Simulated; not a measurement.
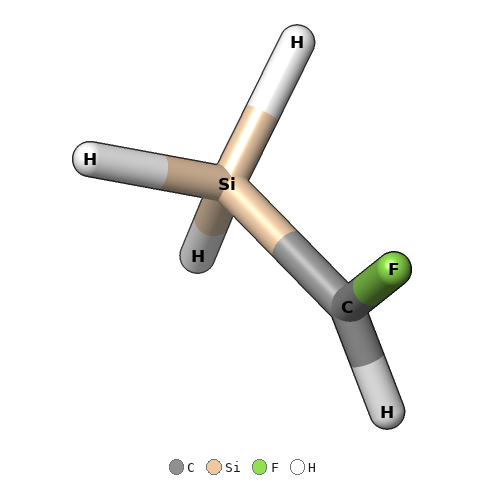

Charge 0, doublet. The geometry was computed by an optimisation with PBE0-D4/def2-TZVP. No frequency run is at hand to confirm it as a minimum. Properties computed with UKS PBE0-D4/def2-TZVP.

What does the calculation give?

The species is CH₄FSi.
- dipole moment: 1.05 D
- ⟨S²⟩ of the determinant: 0.755
- dispersion correction: −7.6 kJ/mol

Run time: the PBE0-D4/def2-TZVP run behind this (7 atoms in its input) took 14 s on 2 threads of Arm Neoverse V1. The host was shared, and the program was a development build.
